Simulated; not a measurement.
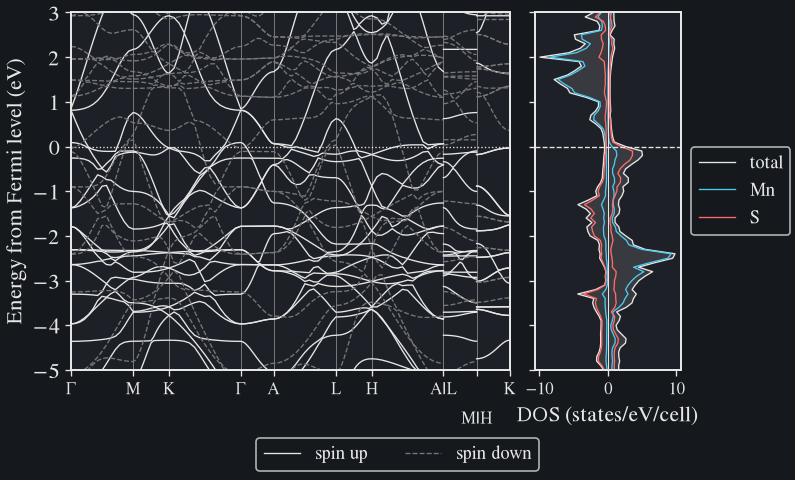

Band structure and density of states. Energies are counted from the Fermi level. The partial curves are projected on Löwdin-orthogonalised atomic shells. Spin-down states are drawn negative.

What lattice type does the k path imply?

Answer. A hexagonal (primitive) lattice: the path Γ–M–K–Γ–A–L–H–A|L–M|H–K runs through the special points of its Brillouin zone.

System: Mn₂S₃, space group P6/mmm (No. 191), 5 atoms in the cell.

DFT PBE, scalar-relativistic, plane waves, PAW, spin-polarised, 12×12×6 k mesh, 420 eV cutoff, Gaussian smearing of 0.1 eV.

Metal, semiconductor or insulator?

Answer. A metal: bands cross the Fermi level along this path.

Is the cell magnetic? Give the net moment.

Answer. The two spin channels differ: the cell has a net moment of 9.1 μB, with spin up in the majority.

What is the density of states at the Fermi level?

Answer. The density of states at the Fermi level isn't well fixed here: it changes fast, and within 0.3 eV it runs from 1.4 to 5.6 per eV and cell.

The structure is an invented one, so it need not be a known or stable phase. A lower state was found for this cell.

The run behind this (5 atoms in its input, 3 SCF iterations) took 4.7 min on one thread of Intel Xeon at 2.7 GHz, with a peak memory of 0.74 GiB. Command: `dft run input.yaml --threads 1 --pin off --max-ram 2560MiB --backend cpu --events-out ev --progress --plain --runs-dir out`. The host was shared, and the program was a development build.
